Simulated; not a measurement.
**Nudged elastic band of BHCl3**

The run: nudged elastic band of BHCl3, multiplicity 2. Method and program: UKS revPBE/def2-SVP.

It belongs to a series of runs on one base structure; here: band between the two ends. Figures and captions count atoms from 1; the log counts them from 0 in places.

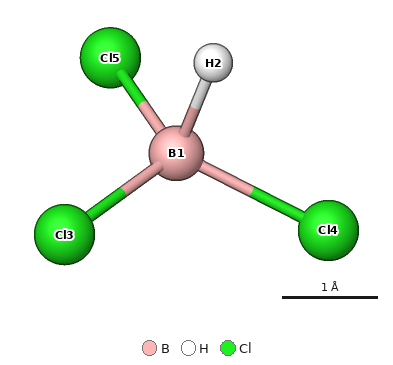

Figure 1. The starting structure (ball-and-stick view, seen at a tilt; atoms are numbered from 1 in the order of the input). Bond lengths as drawn: B–Cl 1.82 Å and B–H 1.30 Å.

**The input**
```yaml
crystal:
  periodic: [false, false, false]
  atoms:
    - { symbol: B, position_ang: [0.00174, -0.077153, 0.521127] }
    - { symbol: H, position_ang: [-0.026393, 1.196028, 0.799102] }
    - { symbol: Cl, position_ang: [1.563722, -0.149198, -0.411841] }
    - { symbol: Cl, position_ang: [-1.545478, -0.213783, -0.429167] }
    - { symbol: Cl, position_ang: [0.006407, -0.755893, 2.210779] }
magnetization:
  spin_polarized: true
  initial_magnetization: 1
basis:
  gaussian: { orbitals: def2-SVP }
hamiltonian:
  xc: revpbe
neb:
  order_check: false
  images: 4
  f_tol: 0.03
  max_iterations: 60
  climbing: false
  final_atoms:
    - { symbol: B, position_ang: [0.00235598, 0.03301449, -0.00743909] }
    - { symbol: H, position_ang: [-0.00329813, -0.0462029, 1.30133548] }
    - { symbol: Cl, position_ang: [1.54971986, 0.11301445, -0.79068227] }
    - { symbol: Cl, position_ang: [-1.53816603, 0.04887311, -0.80790475] }
    - { symbol: Cl, position_ang: [-0.01061368, -0.14869815, 2.99469063] }
  initial_path:
    images:
      - { positions_ang: [[0.00174, -0.077153, 0.521127], [-0.026393, 1.196028, 0.799102], [1.563722, -0.149198, -0.411841], [-1.545478, -0.213783, -0.429167], [0.006407, -0.755893, 2.210779]] }
      - { positions_ang: [[0.00206675, -0.03779194, 0.31284656], [-0.01755096, 0.70336632, 1.05517558], [1.58519521, -0.05294528, -0.61504647], [-1.56866684, -0.11845773, -0.63262865], [-0.00104617, -0.49417037, 2.56965298]] }
      - { positions_ang: [[0.00239351, 0.00156912, 0.10456611], [-0.00870891, 0.21070463, 1.31124917], [1.60666842, 0.04330743, -0.81825193], [-1.59185567, -0.02313245, -0.8360903], [-0.00849934, -0.23244773, 2.92852696]] }
      - { positions_ang: [[0.0025167, 0.02360262, -0.0011471], [-0.00408994, -0.03774155, 1.41169586], [1.60386799, 0.09574992, -0.89402019], [-1.59039328, 0.02939877, -0.91183785], [-0.01190348, -0.11100876, 3.08530928]] }
      - { positions_ang: [[0.00243634, 0.02830856, -0.0042931], [-0.00369403, -0.04197223, 1.35651567], [1.57679392, 0.10438219, -0.84235123], [-1.56427965, 0.03913594, -0.8598713], [-0.01125858, -0.12985346, 3.03999996]] }
      - { positions_ang: [[0.00235598, 0.03301449, -0.00743909], [-0.00329813, -0.0462029, 1.30133548], [1.54971986, 0.11301445, -0.79068227], [-1.53816603, 0.04887311, -0.80790475], [-0.01061368, -0.14869815, 2.99469063]] }
```

Run on 2 threads of Intel Xeon (Sapphire Rapids), 32 GiB of memory available, shared host.

Launch command:
```bash
dft run input.yaml --threads 2 --pin off --max-ram 3072MiB --backend cpu --events-out ev --progress --plain --runs-dir out
```

**Log**
```
Engine: dft, x86_64-unknown-linux-gnu
Functional definition: revPBE
  parameter kappa = 1.245
  parameter beta = 0.06672455060314922
  exchange = pbe_x(kappa = kappa, mu = beta*pi^2/3)
  correlation = pbe_c(beta = beta)
797 factors; their error is unknown
mean field evaluation 1: about -38241.3347 eV, gradient 1.3e1 eV
mean field evaluation 2: about -38239.3339 eV, gradient 2.2e1 eV
mean field evaluation 4: about -38242.4095 eV, gradient 3.3e-1 eV
mean field evaluation 8: about -38242.3690 eV, gradient 4.7e-2 eV
mean field evaluation 16: about -38242.3690 eV, gradient 2.8e-5 eV
mean field evaluation 32: about -38240.9777 eV, gradient 2.8e0 eV
mean field -38242.36897249 eV, -1405.3811381302 hartree, gradient 2.8e-5 eV, S^2 0.751975; 3 other end points of the search recorded, 0 dependent functions left out
the calculation of the forces begins
reference -38242.36900241 eV, -1405.3811392297 hartree; 29, 28 occupied and 44, 45 virtual orbitals, 797 factors
797 factors; their error is unknown
mean field evaluation 64: about -38241.5954 eV, gradient 2.5e0 eV
mean field -38241.64469577 eV, -1405.3545214517 hartree, gradient 2.5e-5 eV, S^2 0.752358; 2 other end points of the search recorded, 0 dependent functions left out
[... from here on the field's lines of each further geometry are left out, up to the last ...]
NEB iter   1: max|band force component| = 5.937e0 eV/Å  barrier→ = 1.4246 eV  barrier← = 0.7003 eV  Δτ_max = 0.2000 Å  (462 SCF iters)
NEB iter   2: max|band force component| = 2.504e0 eV/Å  barrier→ = 0.8466 eV  barrier← = 0.1223 eV  Δτ_max = 0.2000 Å  (136 SCF iters)
NEB iter   3: max|band force component| = 1.672e0 eV/Å  barrier→ = 0.8937 eV  barrier← = 0.1694 eV  Δτ_max = 0.2000 Å  (127 SCF iters)
NEB iter   4: max|band force component| = 1.475e0 eV/Å  barrier→ = 0.9189 eV  barrier← = 0.1947 eV  Δτ_max = 0.1945 Å  (128 SCF iters)
NEB iter   5: max|band force component| = 1.020e0 eV/Å  barrier→ = 0.8065 eV  barrier← = 0.0823 eV  Δτ_max = 0.0997 Å  (127 SCF iters)
NEB iter   6: max|band force component| = 4.528e-1 eV/Å  barrier→ = 0.7300 eV  barrier← = 0.0057 eV  Δτ_max = 0.0573 Å  (123 SCF iters)
NEB iter   7: max|band force component| = 3.606e-1 eV/Å  barrier→ = 0.7243 eV  barrier← = 0.0000 eV  Δτ_max = 0.0226 Å  (114 SCF iters)
NEB iter   8: max|band force component| = 2.667e-1 eV/Å  barrier→ = 0.7243 eV  barrier← = 0.0000 eV  Δτ_max = 0.0181 Å  (115 SCF iters)
NEB iter   9: max|band force component| = 1.801e-1 eV/Å  barrier→ = 0.7243 eV  barrier← = 0.0000 eV  Δτ_max = 0.0207 Å  (115 SCF iters)
NEB iter  10: max|band force component| = 2.251e-1 eV/Å  barrier→ = 0.7243 eV  barrier← = 0.0000 eV  Δτ_max = 0.0103 Å  (107 SCF iters)
NEB iter  11: max|band force component| = 1.109e-1 eV/Å  barrier→ = 0.7243 eV  barrier← = 0.0000 eV  Δτ_max = 0.0101 Å  (107 SCF iters)
NEB iter  12: max|band force component| = 4.199e-2 eV/Å  barrier→ = 0.7243 eV  barrier← = 0.0000 eV  Δτ_max = 0.0119 Å  (101 SCF iters)
NEB iter  13: max|band force component| = 5.043e-2 eV/Å  barrier→ = 0.7243 eV  barrier← = 0.0000 eV  Δτ_max = 0.0060 Å  (100 SCF iters)
the calculation of the forces begins
reference -38241.67579584 eV, -1405.3556643582 hartree; 29, 28 occupied and 44, 45 virtual orbitals, 797 factors
797 factors; their error is unknown
mean field evaluation 576: about -38241.6570 eV, gradient 1.4e-3 eV
mean field -38241.65696377 eV, -1405.3549722923 hartree, gradient 4.5e-5 eV, S^2 0.752339; 3 other end points of the search recorded, 0 dependent functions left out
the calculation of the forces begins
reference -38241.65699605 eV, -1405.3549734786 hartree; 29, 28 occupied and 44, 45 virtual orbitals, 797 factors
NEB iter  14: max|band force component| = 1.697e-2 eV/Å  barrier→ = 0.7243 eV  barrier← = 0.0000 eV  Δτ_max = 0.0000 Å  (333 SCF iters)
```

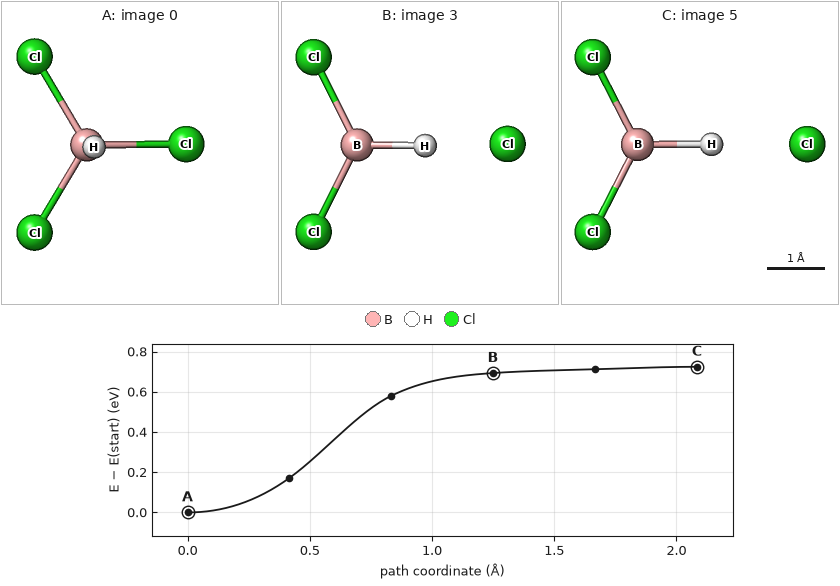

Figure 2. Images of the last band (counted from 0; ball-and-stick, seen on its broad side) above the energy along the path; the line is a cubic interpolation that uses the forces. No image lies above both ends; the end is 0.724 eV above the start. The path is 2.08 Å long. The band converged in 14 iterations.

```
Total energy: -38241.64472770 eV, -1405.3545226253 hartree
Atom 0 at     0.002356     0.033014    -0.007439 Å, force     0.000152    -0.000135     0.002349 eV/Å
Atom 1 at    -0.003298    -0.046203     1.301335 Å, force     0.000022    -0.000094     0.001665 eV/Å
Atom 2 at     1.549720     0.113014    -0.790682 Å, force    -0.005805    -0.000021    -0.001730 eV/Å
Atom 3 at    -1.538166     0.048873    -0.807905 Å, force     0.005629     0.000224    -0.001790 eV/Å
Atom 4 at    -0.010614    -0.148698     2.994691 Å, force     0.000003     0.000026    -0.000494 eV/Å
Dipole moment:     0.002469     0.034658    -0.572601 e Å
this run last wrote the band of iteration 14 to [file]
```

**The last band as extended XYZ (Å, eV, eV/Å)**
```
5
Properties=species:S:1:pos:R:3:forces:R:3 image=0 energy=-38242.36897
B     0.0017   -0.0772    0.5211   -0.0007   0.0137   0.0034
H    -0.0264    1.1960    0.7991    0.0005  -0.0207  -0.0045
Cl    1.5637   -0.1492   -0.4118    0.0013   0.0025  -0.0003
Cl   -1.5455   -0.2138   -0.4292   -0.0011   0.0025  -0.0004
Cl    0.0064   -0.7559    2.2108    0.0001   0.0021   0.0018
5
Properties=species:S:1:pos:R:3:forces:R:3 image=1 energy=-38242.19756
B     0.0016   -0.0387    0.3857    0.0026  -0.2389   0.4335
H    -0.0246    1.0307    1.1006   -0.0085   0.4797  -0.2698
Cl    1.5455   -0.1509   -0.5170   -0.0099  -0.0145   0.1858
Cl   -1.5261   -0.2147   -0.5341    0.0085  -0.0141   0.1859
Cl    0.0035   -0.6264    2.2548    0.0074  -0.2122  -0.5353
5
Properties=species:S:1:pos:R:3:forces:R:3 image=2 energy=-38241.78894
B     0.0005    0.0663    0.2009    0.0009  -0.0907   0.1784
H    -0.0208    0.8196    1.2231   -0.0070   0.3508  -0.0605
Cl    1.5496   -0.1345   -0.5979   -0.0040  -0.0587   0.1295
Cl   -1.5300   -0.1985   -0.6151    0.0050  -0.0585   0.1295
Cl    0.0007   -0.5528    2.4790    0.0051  -0.1430  -0.3768
5
Properties=species:S:1:pos:R:3:forces:R:3 image=3 energy=-38241.67576
B     0.0000    0.1267    0.0738   -0.0001   0.0046  -0.0044
H    -0.0160    0.5730    1.2738   -0.0013   0.0611   0.0089
Cl    1.5516   -0.0797   -0.6861   -0.0005  -0.0179   0.0200
Cl   -1.5332   -0.1438   -0.7033    0.0010  -0.0179   0.0200
Cl   -0.0024   -0.4762    2.7318    0.0009  -0.0299  -0.0446
5
Properties=species:S:1:pos:R:3:forces:R:3 image=4 energy=-38241.65696
B     0.0009    0.0974    0.0140    0.0001  -0.0029   0.0018
H    -0.0101    0.2820    1.3037   -0.0007   0.0312   0.0042
Cl    1.5510    0.0035   -0.7634    0.0017  -0.0062   0.0014
Cl   -1.5352   -0.0606   -0.7806   -0.0014  -0.0063   0.0014
Cl   -0.0066   -0.3222    2.9164    0.0004  -0.0158  -0.0088
5
Properties=species:S:1:pos:R:3:forces:R:3 image=5 energy=-38241.64470
B     0.0024    0.0330   -0.0074    0.0002  -0.0001   0.0023
H    -0.0033   -0.0462    1.3013    0.0000  -0.0001   0.0017
Cl    1.5497    0.1130   -0.7907   -0.0058   0.0000  -0.0017
Cl   -1.5382    0.0489   -0.8079    0.0056   0.0002  -0.0018
Cl   -0.0106   -0.1487    2.9947    0.0000   0.0000  -0.0005
```

**Key numbers**

| quantity | value |
| --- | --- |
| outcome | converged |
| highest image above the start | 0.724 eV |
| highest image above the end | 0.000 eV |
| wall time | 70 s (CPU time 2.2 min) |
| peak memory | 0.17 GiB |

Whether the highest image is a saddle point, and of what order, was not checked.
